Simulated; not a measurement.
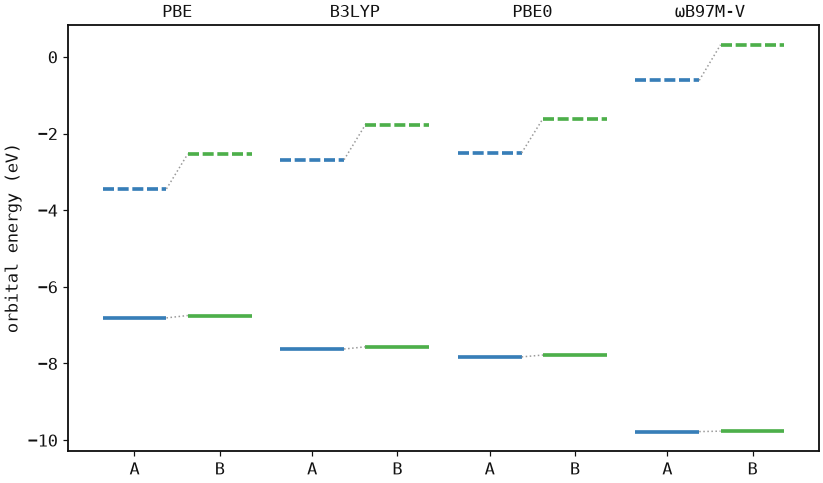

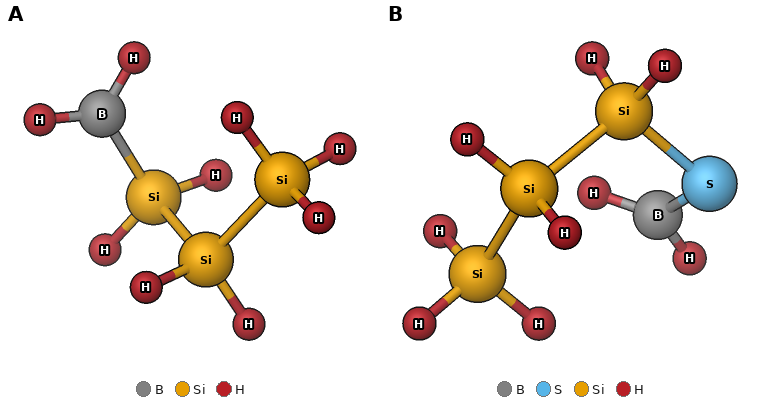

One change: A, BSi₃H₉ (SMILES B[SiH2][SiH2][SiH3]), becomes B, BSi₃H₉S (SMILES BS[SiH2][SiH2][SiH3]). BH₂ on Si is replaced by BH₂S (bound through S). HOMO (solid) and LUMO (dashed) computed in def2-TZVPP at PBE0-D4/def2-TZVP geometries, both minima by their frequencies, gas phase. Empty levels above zero depend strongly on the basis.

What does the change do to HOMO and LUMO?

Answer. PBE: the HOMO rises by 0.06 eV, the LUMO rises by 0.91 eV, and the separation goes from 3.37 to 4.22 eV. B3LYP: the HOMO rises by 0.06 eV, the LUMO rises by 0.91 eV, and the separation goes from 4.94 to 5.79 eV. PBE0: the HOMO rises by 0.05 eV, the LUMO rises by 0.90 eV, and the separation goes from 5.32 to 6.17 eV. ωB97M-V: the HOMO hardly moves, the LUMO rises by 0.93 eV, and the separation goes from 9.16 to 10.08 eV.

Do the functionals agree on the effect?

Answer. They agree on the direction for both levels; the HOMO shift lies between 0.01 and 0.06 eV and the LUMO shift between 0.90 and 0.93 eV, while the separations themselves differ by up to 5.9 eV between functionals.

Note: one conformer of each flexible molecule.
